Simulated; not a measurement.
# Simulated STM of Al(110)-(1x3) missing row, part 2 of 3

Wanted: filled- and empty-state images of Al(110)-(1x3) missing row.

Plane-wave DFT, PBE, built-in PAW (the session's first sound run).

So far, work function, upper face (eV): step 2 (relaxing the slab) 3.96.

**3. Band densities for the images**

This step: plane-wave DFT, PBE, built-in PAW; Tersoff-Hamann images.

In the Tersoff-Hamann model the current follows the density of the states between the Fermi level and the bias, at the tip's place. That density is a faint tail, so the mesh is dense, empty bands are added and converged tightly, and narrow windows give the spectrum.

Input file input.yaml:

```yaml
crystal:
  lattice:
    - [12.15, 0.0, 0.0]
    - [0.0, 2.8637824638, 0.0]
    - [0.0, 0.0, 22.7275649276]
  atoms:
    - { symbol: Al, position: [1.7e-09, 0.0, 0.3739951916] }
    - { symbol: Al, position: [0.3333333317, 0.0, 0.3739951916] }
    - { symbol: Al, position: [0.6666666667, 0.0, 0.3739951916] }
    - { symbol: Al, position: [0.1666666667, 0.5, 0.4369975958] }
    - { symbol: Al, position: [0.5000000017, 0.5, 0.4369975958] }
    - { symbol: Al, position: [0.8333333317, 0.5, 0.4369975958] }
    - { symbol: Al, position: [0.0005587704, 0.0, 0.4976548439] }
    - { symbol: Al, position: [0.3327745629, 0.0, 0.4976548439] }
    - { symbol: Al, position: [0.6666666667, 0.0, 0.5029292741] }
    - { symbol: Al, position: [0.1666666667, 0.5, 0.5617715986] }
    - { symbol: Al, position: [0.5028526401, 0.5, 0.5605648916] }
    - { symbol: Al, position: [0.8304806933, 0.5, 0.5605648916] }
    - { symbol: Al, position: [-0.00198052, 0.0, 0.6196785535] }
    - { symbol: Al, position: [0.3353138534, 0.0, 0.6196785535] }
kpoints:
  mp_grid: { grid: [6, 20, 1] }
hamiltonian:
  xc: pbe
scf:
  occupations: { method: fermi_dirac, width: 0.05 }
  convergence: { dr2_threshold: 1.0e-09 }
  n_extra_bands: 28
efield:
  axis: 3
  dipole_correction: true
  ramp_position: 0.97
  ramp_width: 0.06
output:
  band_densities:
    - { e_range: [-0.3, 0] }
    - { e_range: [-1.0, 0] }
    - { e_range: [-2.0, 0] }
    - { e_range: [0, 0.3] }
    - { e_range: [0, 1.0] }
    - { e_range: [0, 2.0] }
    - { e_range: [-2.0, -1.8] }
    - { e_range: [-1.8, -1.6] }
    - { e_range: [-1.6, -1.4] }
    - { e_range: [-1.4, -1.2] }
    - { e_range: [-1.2, -1.0] }
    - { e_range: [-1.0, -0.8] }
    - { e_range: [-0.8, -0.6] }
    - { e_range: [-0.6, -0.4] }
    - { e_range: [-0.4, -0.2] }
    - { e_range: [-0.2, 0.0] }
    - { e_range: [0.0, 0.2] }
    - { e_range: [0.2, 0.4] }
    - { e_range: [0.4, 0.6] }
    - { e_range: [0.6, 0.8] }
    - { e_range: [0.8, 1.0] }
    - { e_range: [1.0, 1.2] }
    - { e_range: [1.2, 1.4] }
    - { e_range: [1.4, 1.6] }
    - { e_range: [1.6, 1.8] }
    - { e_range: [1.8, 2.0] }
  band_residual_tolerance: 0.0001
  dos: { projected: true, e_range: [-5, 4] }
  write_potential: true
  write_density: true
  volumetric_format: npy
```

On the command line:

```bash
> dft run input.yaml --threads 2 --pin off --max-ram 3072MiB --backend cpu --events-out ev --progress --plain --runs-dir out
```

Numbers of over 12 decimals in the logs are rounded to 6 here.

The log of the run:

```text
[...]
Crystal: 14 atoms, lattice volume = 790.805 Å³
Basis set: ecut = 420 eV, 15467 PW (Γ)
Bands: 49, of which v1, the nominal top of the filled ones, is band 21 counted from 1 (20 counted from 0)
Symmetry: 4 space group operations
[...]
k-points: 44 of 120
[...]
SCF iter   1: F=—  HF=-7520.866993 eV  |F-HF|=—  |Δ(HF+E_count)|=         —  Δρ=1.20e-3  dr2=4.81e-2  ethr=1.77e-3  p=-0.001 e·Å  D=-2.66e-4 V/Å  ΔV_dip=0.01 eV  dr2_dipole=7.07e-3  V_vac-E_F(+/−)=3.99/3.99 eV  ⟨swp⟩=8.3  Hψ=12226  notcnv=0  defer=480
[...]
SCF iter   8: F=-7520.865755 eV  HF=-7520.865755 eV  |F-HF|=4.16e-10  |Δ(HF+E_count)|=   7.75e-9  Δρ=8.41e-8  dr2=1.20e-10  ethr=2.38e-12  p=0.010 e·Å  D=2.35e-3 V/Å  ΔV_dip=-0.05 eV  dr2_dipole=1.11e-12  V_vac-E_F(+/−)=3.97/4.02 eV  ⟨swp⟩=36.0  Hψ=20544  notcnv=0
SCF 1 converged in 8 iterations: F = -7520.865755 eV  dr2 = 1.20e-10
[...]
SCF converged after 8 iterations
Free energy (F): -7520.865755 eV
[...]
Internal energy: -7520.820548 eV  (E = F + TS)
E sigma→0 (E₀):  -7520.843152 eV
Entropy (-TS):   -0.045207 eV (-3.229 meV/atom)
Fermi energy:    -0.436666 eV
Dipole field:    D = 0.002348 V/Å  (p = 0.010260 e·Å, saw-weighted, corrected)
Work function:   Φ+ = 3.9672 eV   Φ− = 4.0205 eV
[...]
--- Band table (eV; the first three rows and the last of 44) ---
  k-point 0: bands = [... 17 lower, -2.2539, -1.4773, -1.0906, -0.6906, -0.1654, 0.0706, 0.5012, 0.7507, ... 24 higher]
  k-point 1: bands = [... 17 lower, -2.2121, -1.4359, -1.0486, -0.6493, -0.1241, 0.1103, 0.5424, 0.7925, ... 24 higher]
  k-point 2: bands = [... 17 lower, -2.0867, -1.3138, -0.9230, -0.5256, -0.0019, 0.2272, 0.6651, 0.9168, ... 24 higher]
  k-point 43: bands = [... 17 lower, -1.6070, -1.5757, -0.9397, -0.5470, -0.5222, -0.4979, -0.4491, 0.0999, ... 24 higher]
--- Band densities, each state counted as filled ---
  window                                       electrons  max residual (eV)  cut levels
  e_range: [-0.3, 0]                            1.616667             8.9e-6           0
  e_range: [-1, 0]                              6.266667             8.9e-6           0
  e_range: [-2, 0]                             11.900000             8.9e-6           0
  e_range: [0, 0.3]                             1.683333             4.5e-5           0
  e_range: [0, 1]                               7.250000             4.9e-5           0
  e_range: [0, 2]                              14.800000             4.9e-5           0
  e_range: [-2, -1.8]                           1.266667             4.4e-6           0
  e_range: [-1.8, -1.6]                         1.216667             4.3e-6           0
  e_range: [-1.6, -1.4]                         1.333333             4.2e-6           0
  e_range: [-1.4, -1.2]                         0.900000             4.9e-6           0
  e_range: [-1.2, -1]                           0.916667             4.7e-6           0
  e_range: [-1, -0.8]                           1.200000             4.1e-6           0
  e_range: [-0.8, -0.6]                         1.666667             5.5e-6           0
  e_range: [-0.6, -0.4]                         1.200000             5.0e-6           0
  e_range: [-0.4, -0.2]                         1.066667             5.6e-6           0
  e_range: [-0.2, 0]                            1.133333             8.9e-6           0
  e_range: [0, 0.2]                             1.116667             4.5e-5           0
  e_range: [0.2, 0.4]                           1.200000             4.7e-5           0
  e_range: [0.4, 0.6]                           1.783333             4.9e-5           0
  e_range: [0.6, 0.8]                           1.433333             2.9e-5           0
  e_range: [0.8, 1]                             1.716667             3.0e-5           0
  e_range: [1, 1.2]                             1.800000             3.4e-5           0
  e_range: [1.2, 1.4]                           0.916667             2.7e-5           0
  e_range: [1.4, 1.6]                           1.833333             3.4e-5           0
  e_range: [1.6, 1.8]                           1.466667             3.5e-5           0
  e_range: [1.8, 2]                             1.533333             3.5e-5           0
```

It took 1.9 min on 2 threads of Arm Neoverse V2, shared host; peak memory 2.1 GiB; 3.8 min of CPU time.

The column dr2 measures how far the density is from self-consistency, as an energy; F and HF (Harris–Foulkes) agree once it is small.

This step gave:

| Item | Value |
| --- | --- |
| energy at zero smearing | -7520.8432 eV |
| work function, upper face | 3.967 eV |
| work function, lower face | 4.021 eV |
| dipole along the normal | 0.01026 e·Å |
| decay constant at -0.3 V | 1.113 Å⁻¹ |
| decay constant at -1 V | 1.112 Å⁻¹ |
| decay constant at -2 V | 1.152 Å⁻¹ |
| decay constant at +0.3 V | 1.143 Å⁻¹ |
| decay constant at +1 V | 1.002 Å⁻¹ |
| decay constant at +2 V | 0.9680 Å⁻¹ |
| step between the vacuum levels | -0.05336 eV |

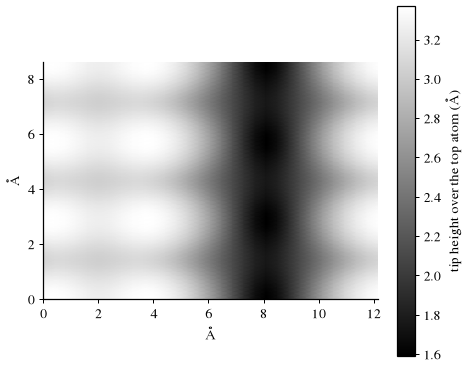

Tip height over the top atom over a1 and a2. Constant current at the density 3.447e-05 e/Å^3, sample bias +0.3 V. The cell is repeated, with its origin at the lower left corner.

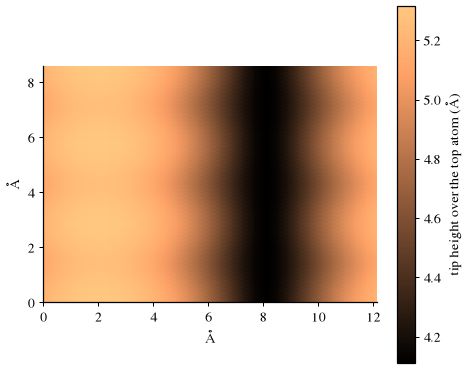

Tip height over the top atom over a1 and a2. Constant current at the density 3.575e-07 e/Å^3, sample bias +0.3 V. The cell is repeated, with its origin at the lower left corner.

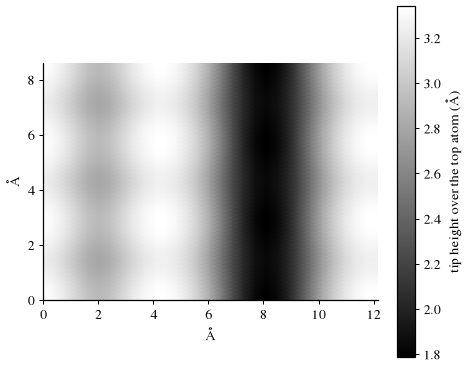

Tip height over the top atom over a1 and a2. Constant current at the density 5.434e-04 e/Å^3, sample bias +1 V. The cell is repeated, with its origin at the lower left corner.

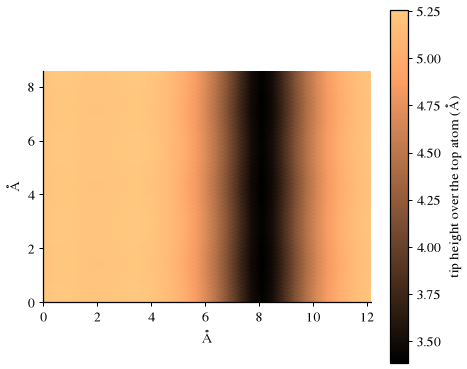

Tip height over the top atom over a1 and a2. Constant current at the density 6.987e-07 e/Å^3, sample bias -0.3 V. The cell is repeated, with its origin at the lower left corner.

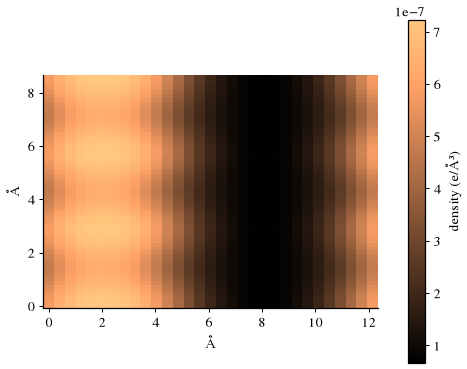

Density over a1 and a2. Constant height 5 Å over the top atom, sample bias +0.3 V. The cell is repeated, with its origin at the lower left corner.

Table of local density of states 4 A over the top atom by energy, zero at the Fermi level; values in e/(Å³ eV):

| energy (eV) | mean over the cell | over Al (atom 13) |
| --- | --- | --- |
| -1.90 | 7.8e-6 | 1.5e-5 |
| -1.70 | 6.8e-6 | 1.4e-5 |
| -1.50 | 6.0e-6 | 1.2e-5 |
| -1.30 | 4.8e-6 | 1.0e-5 |
| -1.10 | 5.1e-6 | 1.2e-5 |
| -0.90 | 7.4e-6 | 1.7e-5 |
| -0.70 | 4.9e-5 | 9.8e-5 |
| -0.50 | 2.8e-5 | 5.6e-5 |
| -0.30 | 3.1e-5 | 5.8e-5 |
| -0.10 | 2.2e-5 | 4.4e-5 |
| 0.10 | 5.5e-6 | 1.4e-5 |
| 0.30 | 3.5e-5 | 5.7e-5 |
| 0.50 | 1.1e-4 | 2.0e-4 |
| 0.70 | 9.1e-5 | 1.6e-4 |
| 0.90 | 1.4e-4 | 2.3e-4 |
| 1.10 | 8.6e-5 | 1.5e-4 |
| 1.30 | 4.9e-5 | 8.3e-5 |
| 1.50 | 1.1e-4 | 1.8e-4 |
| 1.70 | 9.1e-5 | 1.7e-4 |
| 1.90 | 8.6e-5 | 1.6e-4 |

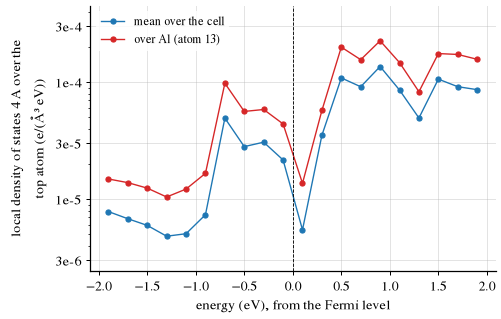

Local density of states 4 A over the top atom against energy.

States from -2 to 0 eV. The planar mean of the window's density by height over the top atom:

| height over the top atom (Å) | planar mean of the window's density (e/Å³) |
| --- | --- |
| 1.50 | 0.00853 |
| 1.75 | 0.00520 |
| 2.00 | 0.00307 |
| 2.25 | 0.00178 |
| 2.50 | 0.00102 |
| 2.75 | 5.8e-4 |
| 3.00 | 3.3e-4 |
| 3.25 | 1.9e-4 |
| 3.50 | 1.1e-4 |
| 3.75 | 6.0e-5 |
| 4.00 | 3.4e-5 |
| 4.25 | 1.9e-5 |
| 4.50 | 1.1e-5 |
| 4.75 | 5.9e-6 |
| 5.00 | 3.3e-6 |
| 5.25 | 1.9e-6 |
| 5.50 | 1.0e-6 |
| 5.75 | 5.9e-7 |
| 6.00 | 3.3e-7 |
| 6.25 | 1.9e-7 |
| 6.50 | 1.1e-7 |
| 6.75 | 6.0e-8 |
| 7.00 | 3.5e-8 |

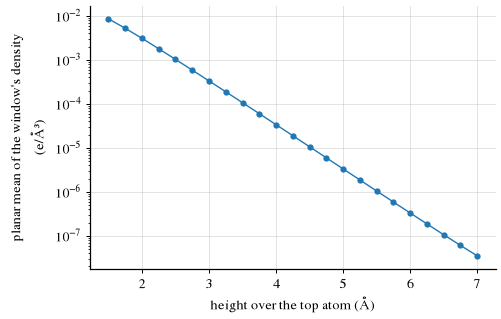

Planar mean of the window's density, plotted against height over the top atom.

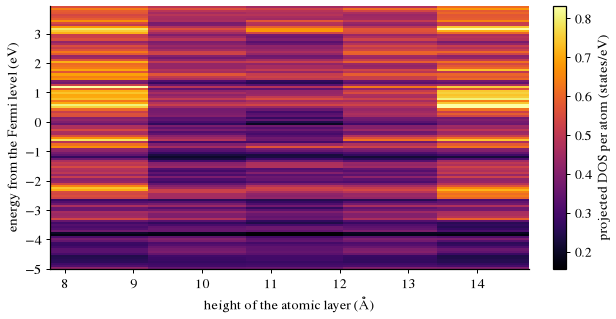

Projected DOS per atom over height of the atomic layer and energy from the Fermi level. Layers: Al3 Al3 Al3 Al3 Al2 from below.

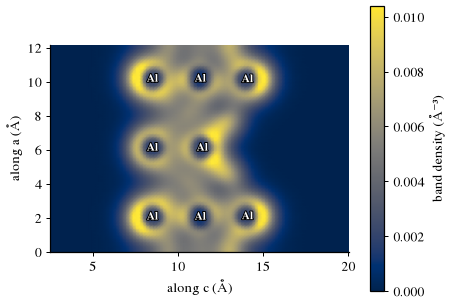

Band density in the ca plane at fractional y = 0.000, with atoms of Al within 0.2 Å of it. The map starts off the cell's origin, so that atoms lie inside it. The far vacuum is left out of the map.

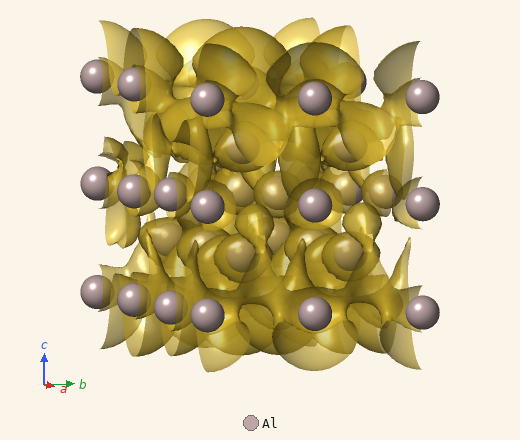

Surface of band density = 0.0056 Å⁻³, which holds about 70 % of the integral of its size. 1×2×1 cells are drawn.

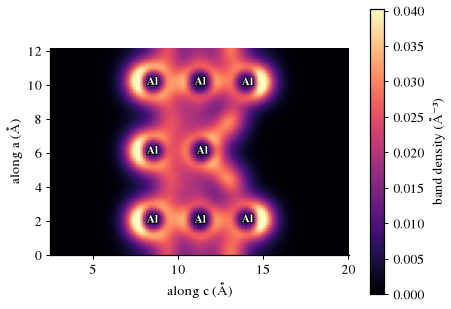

Band density in the ca plane at fractional y = 0.000, with atoms of Al within 0.2 Å of it. The map starts off the cell's origin, so that atoms lie inside it. The far vacuum is left out of the map.

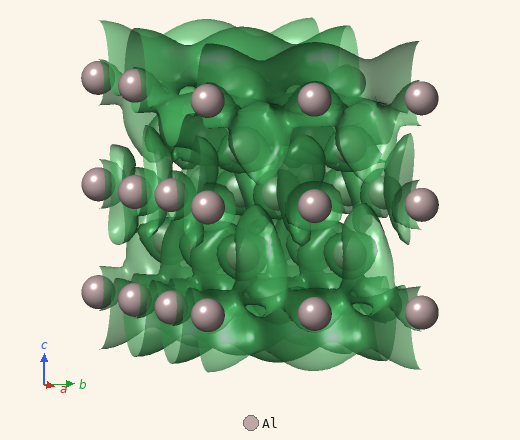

Surface of band density = 0.021 Å⁻³, which holds about 70 % of the integral of its size. 1×2×1 cells are drawn.

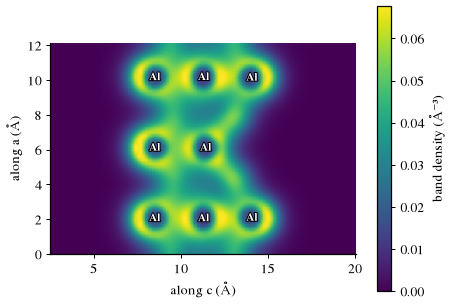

Band density in the ca plane at fractional y = 0.000, with atoms of Al within 0.2 Å of it. The map starts off the cell's origin, so that atoms lie inside it. The far vacuum is left out of the map.

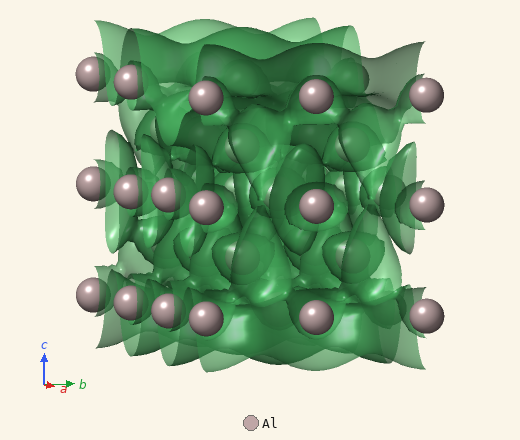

Surface of band density = 0.042 Å⁻³, which holds about 70 % of the integral of its size. 1×2×1 cells are drawn.

By hand: a state at energy E under a flat barrier decays with κ = 0.512 √(barrier in eV) Å⁻¹. For the window at +0.3 V the mean barrier is 3.97 − (+0.15) = 3.82 eV, so κ = 1.00 Å⁻¹ for states at the zone centre; the fit gives 1.14 Å⁻¹. It is larger, as for states with momentum along the surface, which decay faster.

Over the biases and setpoints the corrugation runs from 0.85 to 2.0 Å.

**4. Another functional: hamiltonian.xc = "rpbe"**

This step: plane-wave DFT, RPBE, built-in PAW; Tersoff-Hamann images, but for the change named below.

The geometry is kept and the functional is RPBE; other changes against the main runs: but for the change named below files.

input.yaml, the sections that differ from step 3:

```yaml
hamiltonian:
  xc: rpbe
output:
  band_densities: [{ e_range: [-1.0, 0] }, { e_range: [0, 1.0] }]
  write_potential: true
  write_density: true
  volumetric_format: npy
# crystal, kpoints, scf, efield: as in step 3
```

The log of the run:

```text
[...]
Crystal: 14 atoms, lattice volume = 790.805 Å³
Basis set: ecut = 420 eV, 15467 PW (Γ)
Bands: 49, of which v1, the nominal top of the filled ones, is band 21 counted from 1 (20 counted from 0)
Symmetry: 4 space group operations
[...]
k-points: 44 of 120
[...]
SCF iter   1: F=—  HF=-7562.418807 eV  |F-HF|=—  |Δ(HF+E_count)|=         —  Δρ=1.55e-3  dr2=4.82e-2  ethr=1.77e-3  p=-0.001 e·Å  D=-2.66e-4 V/Å  ΔV_dip=0.01 eV  dr2_dipole=7.54e-3  V_vac-E_F(+/−)=3.89/3.88 eV  ⟨swp⟩=8.3  Hψ=12206  notcnv=0  defer=488
[...]
SCF iter   8: F=-7562.413029 eV  HF=-7562.413029 eV  |F-HF|=4.41e-10  |Δ(HF+E_count)|=   1.61e-8  Δρ=1.01e-7  dr2=2.24e-10  ethr=2.38e-12  p=0.010 e·Å  D=2.26e-3 V/Å  ΔV_dip=-0.05 eV  dr2_dipole=6.23e-12  V_vac-E_F(+/−)=3.90/3.95 eV  ⟨swp⟩=31.2  Hψ=17600  notcnv=0
the search or the solves at the SCF's close seem to have found levels that the self-consistency loop had missed (the run counts 1). By its estimate they hold under 1e-12 electrons; where the run keeps them, the occupations were computed again with them
SCF 1 converged in 8 iterations: F = -7562.413029 eV  dr2 = 2.24e-10
[...]
SCF converged after 8 iterations
Free energy (F): -7562.413029 eV
[...]
Internal energy: -7562.368500 eV  (E = F + TS)
E sigma→0 (E₀):  -7562.390764 eV
Entropy (-TS):   -0.044529 eV (-3.181 meV/atom)
Fermi energy:    -0.357328 eV
Dipole field:    D = 0.002260 V/Å  (p = 0.009878 e·Å, saw-weighted, corrected)
Work function:   Φ+ = 3.8992 eV   Φ− = 3.9506 eV
[...]
--- Band table (eV; the first three rows and the last of 44) ---
  k-point 0: bands = [... 17 lower, -2.1902, -1.3706, -1.0249, -0.6254, -0.0741, 0.1489, 0.5814, 0.8291, ... 24 higher]
  k-point 1: bands = [... 17 lower, -2.1483, -1.3297, -0.9828, -0.5840, -0.0330, 0.1885, 0.6225, 0.8708, ... 24 higher]
  k-point 2: bands = [... 17 lower, -2.0228, -1.2094, -0.8568, -0.4601, 0.0887, 0.3051, 0.7450, 0.9947, ... 24 higher]
  k-point 43: bands = [... 17 lower, -1.5458, -1.4614, -0.8380, -0.4675, -0.4385, -0.4182, -0.3684, 0.1874, ... 24 higher]
--- Band densities, each state counted as filled ---
  window                                       electrons  max residual (eV)  cut levels
  e_range: [-1, 0]                              6.233333             8.5e-6           0
  e_range: [0, 1]                               7.250000             4.9e-4           0
```

It took 1.7 min on 2 threads; peak memory 2.1 GiB.

Numbers from this step:

| Quantity | Value |
| --- | --- |
| energy at zero smearing | -7562.3908 eV |
| work function, upper face | 3.899 eV |
| work function, lower face | 3.951 eV |
| dipole along the normal | 0.009878 e·Å |
| decay constant at -1 V | 1.094 Å⁻¹ |
| decay constant at +1 V | 0.9825 Å⁻¹ |
| step between the vacuum levels | -0.05137 eV |

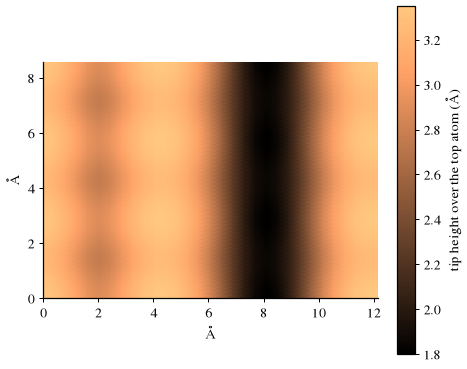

Tip height over the top atom over a1 and a2. Constant current at the density 5.771e-04 e/Å^3, sample bias +1 V. The cell is repeated, with its origin at the lower left corner.

The work function comes to 3.90 eV, -0.07 eV from the first level.

(Part 2 of 3 ends here.)

[Logs are printed without paths, hosts, clocks, repeated set-up lines and the standing remarks that a program may print on its own settings, such as how far it seeks lower states.]

[Hosts, paths, dates, database ids (printed as entryN), source tags and the programs' standing remarks are cut or masked in the printed files.]
